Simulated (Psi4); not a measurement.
## Excited-state calculation, with input and output: BNH6

- system: BNH6
- method: EOM-CCSD/pcseg-1, RHF (Psi4 1.11)

The run did not end well. The geometry comes from this level: PBE0-D4/def2-TZVP.

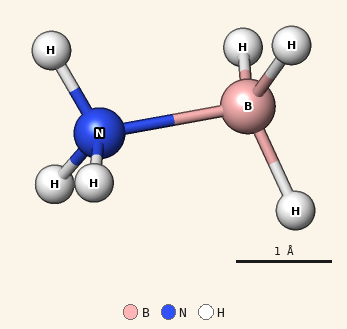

*The input geometry (ball-and-stick view, seen at a tilt).*

Bond lengths as drawn: B–H 1.21 Å, B–N 1.64 Å and H–N 1.01 Å.

### The input (job.dat)
```
memory 1.6 GB

molecule {
  0 1
  B     -0.191300     0.250800    -0.775400
  N      0.206500    -0.255100     0.731700
  H     -0.078200    -0.728400    -1.481000
  H     -1.332600     0.649700    -0.687200
  H      0.604400     1.126600    -1.038400
  H      0.140800     0.507000     1.398700
  H      1.156600    -0.611300     0.755300
  H     -0.414000    -0.996500     1.040500
  symmetry c1
  no_reorient
  no_com
}

set {
  reference rhf
  scf_type pk
  roots_per_irrep [4]
  damping_percentage 60
  maxiter 60
}

energy_value, wavefunction = properties("eom-ccsd/pcseg-1", properties=['oscillator_strength'], return_wfn=True)
```

Launched with:
```bash
psi4 -i job.dat -o job.out -n 1
```

### What the program printed
```
Psi4 1.11 release

   => Loading Basis Set <=

    Name: PCSEG-1
    Role: ORBITAL
    Keyword: BASIS

         ---------------------------------------------------------
                                   SCF
                              RHF Reference
                        1 Threads,   1525 MiB Core
         ---------------------------------------------------------

  ==> Geometry <==

    Molecular point group: c1
    Full point group: C1

    Geometry (in Angstrom), charge = 0, multiplicity = 1:

       Center              X                  Y                   Z               Mass
    ------------   -----------------  -----------------  -----------------  -----------------
         B           -0.191300000000     0.250800000000    -0.775400000000    11.009305360000
         N            0.206500000000    -0.255100000000     0.731700000000    14.003074004430
         H           -0.078200000000    -0.728400000000    -1.481000000000     1.007825032230
         H           -1.332600000000     0.649700000000    -0.687200000000     1.007825032230
         H            0.604400000000     1.126600000000    -1.038400000000     1.007825032230
         H            0.140800000000     0.507000000000     1.398700000000     1.007825032230
         H            1.156600000000    -0.611300000000     0.755300000000     1.007825032230
         H           -0.414000000000    -0.996500000000     1.040500000000     1.007825032230

  Running in c1 symmetry.

  Rotational constants: A =      2.45751  B =      0.59613  C =      0.59598 [cm^-1]
  Rotational constants: A =  73674.35214  B =  17871.55806  C =  17867.16318 [MHz]
  Nuclear repulsion =   40.754562783001901

  Charge       = 0
  Multiplicity = 1
  Electrons    = 18
  Nalpha       = 9
  Nbeta        = 9

  ==> Algorithm <==

  SCF Algorithm Type is PK.
  DIIS enabled.
  MOM disabled.
  Fractional occupation disabled.
  Guess Type is SAD.
  Energy threshold   = 1.00e-10
  Density threshold  = 1.00e-10
  Integral threshold = 1.00e-12

  ==> Primary Basis <==

  Basis Set: PCSEG-1
    Blend: PCSEG-1
    Number of shells: 30
    Number of basis functions: 58
    Number of Cartesian functions: 60
    Spherical Harmonics?: true
    Max angular momentum: 2

  ==> Integral Setup <==

  Using in-core PK algorithm.
   Calculation information:
      Number of atoms:                   8
      Number of AO shells:              30
      Number of primitives:             56
      Number of atomic orbitals:        60
      Number of basis functions:        58

      Integral cutoff                 1.00e-12
      Number of threads:                 1

  Performing in-core PK
  Using 2929232 doubles for integral storage.
  We computed 108312 shell quartets total.
  Whereas there are 108345 unique shell quartets.

  ==> DiskJK: Disk-Based J/K Matrices <==

    J tasked:                  Yes
    K tasked:                  Yes
    wK tasked:                  No
    Memory [MiB]:             1144
    Schwarz Cutoff:          1E-12

  Minimum eigenvalue in the overlap matrix is 8.7250565949E-03.
  Reciprocal condition number of the overlap matrix is 1.5143777030E-03.
    Using symmetric orthogonalization.

  ==> Pre-Iterations <==

  SCF Guess: Superposition of Atomic Densities via on-the-fly atomic UHF (no occupation information).

   -------------------------
    Irrep   Nso     Nmo
   -------------------------
     A         58      58
   -------------------------
    Total      58      58
   -------------------------

  ==> Iterations <==

                        Total Energy        Delta E     RMS |[F,P]|

   @RHF iter SAD:   -81.98216354597463   -8.19822e+01   0.00000e+00
   @RHF iter   1:   -82.50350870092950   -5.21345e-01   6.50934e-03 ADIIS/DIIS
   @RHF iter   2:   -82.58457362254322   -8.10649e-02   2.55454e-03 ADIIS/DIIS/DAMP=60%
   @RHF iter   3:   -82.32736087682822    2.57213e-01   1.20249e-03 ADIIS/DIIS/DAMP=60%
   @RHF iter   4:   -82.56265843562885   -2.35298e-01   1.38468e-03 ADIIS/DIIS/DAMP=60%
   @RHF iter   5:   -82.51827080370580    4.43876e-02   8.10864e-04 ADIIS/DIIS/DAMP=60%
   @RHF iter   6:   -82.52464170562348   -6.37090e-03   4.54866e-04 ADIIS/DIIS/DAMP=60%
   @RHF iter   7:   -82.56703883257860   -4.23971e-02   4.10491e-04 ADIIS/DIIS/DAMP=60%
   @RHF iter   8:   -82.57158178826604   -4.54296e-03   3.27291e-04 ADIIS/DIIS/DAMP=60%
   @RHF iter   9:   -82.57817104637998   -6.58926e-03   2.68429e-04 ADIIS/DIIS/DAMP=60%
[... 41 lines of further cycles ...]
   @RHF iter  51:   -82.59684053031400   -2.87015e-04   5.11842e-05 DIIS/DAMP=60%
   @RHF iter  52:   -82.59722693322978   -3.86403e-04   3.87521e-05 DIIS/DAMP=60%
   @RHF iter  53:   -82.59621154685398    1.01539e-03   2.48716e-05 DIIS/DAMP=60%
   @RHF iter  54:   -82.59590221645631    3.09330e-04   1.63890e-05 DIIS/DAMP=60%
   @RHF iter  55:   -82.59678224086197   -8.80024e-04   1.14910e-05 DIIS/DAMP=60%
   @RHF iter  56:   -82.59663644811953    1.45793e-04   1.35002e-05 DIIS/DAMP=60%
   @RHF iter  57:   -82.59635308952832    2.83359e-04   1.83664e-05 DIIS/DAMP=60%
   @RHF iter  58:   -82.59582081274374    5.32277e-04   1.17463e-05 DIIS/DAMP=60%
   @RHF iter  59:   -82.59686745744740   -1.04664e-03   7.78955e-06 DIIS/DAMP=60%
   @RHF iter  60:   -82.59653977818262    3.27679e-04   9.00174e-06 DIIS/DAMP=60%

PsiException: Could not converge SCF iterations in 60 iterations.

  Failed to converge.

psi4.driver.p4util.exceptions.SCFConvergenceError: Could not converge SCF iterations in 60 iterations.

Printing out the relevant lines from the Psithon --> Python processed input file:
    core.set_global_option("REFERENCE", "rhf")
    core.set_global_option("SCF_TYPE", "pk")
    core.set_global_option("ROOTS_PER_IRREP", [4])
    core.set_global_option("DAMPING_PERCENTAGE", 60)
    core.set_global_option("MAXITER", 60)
--> energy_value, wavefunction = properties("eom-ccsd/pcseg-1", properties=['oscillator_strength'], return_wfn=True)

!------------------------------------------------------!
!                                                      !
!  Could not converge SCF iterations in 60 iterations. !
!                                                      !
!------------------------------------------------------!

    Psi4 run time: 0:00:01.29
```

### Outcome

```json
{"quantity": "outcome", "value": "not converged"}
{"quantity": "hardware", "value": "1 thread of AMD EPYC (Zen 3), 192 GiB of memory available, shared host"}
{"quantity": "wall time", "value": "2.4 s"}
{"quantity": "peak memory", "value": "0.2 GiB"}
```

Settings chosen away from the usual ones: damping_percentage set to 60. The run did not converge: “Could not converge SCF iterations in 60 iterations.” Its last values are not results.
